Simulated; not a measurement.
```xyz
9

Al   -0.6474   -0.0298   -0.3521
Br    0.3809    2.5116   -0.5860
C     0.4788   -0.9202    0.9441
F    -2.2509    0.2574   -0.0725
H     0.1875    1.4533   -1.6302
H    -0.2579    0.0415   -1.9300
H     1.5351   -0.8448    0.6747
H     0.3477   -0.4864    1.9389
H     0.2263   -1.9827    1.0130
```

A transition-state structure; geometry: PBE0-D4/def2-TZVP.

Computed with RKS PBE0-D4/def2-TZVPP.

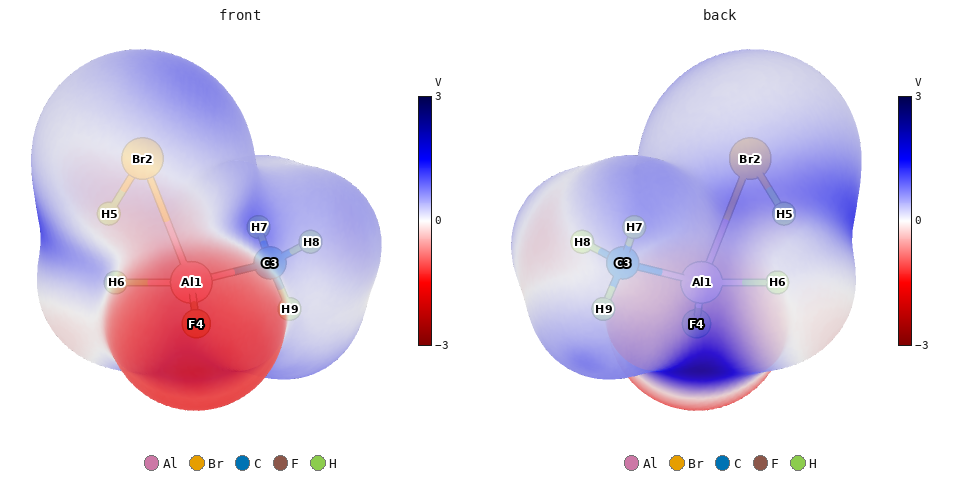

CH5AlBrF. The molecular electrostatic potential painted on the density surface at 0.001 e/bohr³, seen from the front and from behind; the colour scale runs from red (negative) to blue (positive).

**Which sites attract a positive test charge, and which a negative one?**

A positive charge is drawn to the negative regions and a negative charge to the positive ones. The most negative region (about −1.3 V) lies over F4, the most positive (about +2.0 V) over Al1.

A run of the PBE0-D4/def2-TZVPP calculation behind this (9 atoms in its input) took 1.1 s (wall time) on 4 threads of AMD EPYC 9R45. The command was `dft run in.yaml --threads 4 --pin off --events-out ev --progress --plain --max-ram 9574MiB`. The host was shared, and the program was a development build.
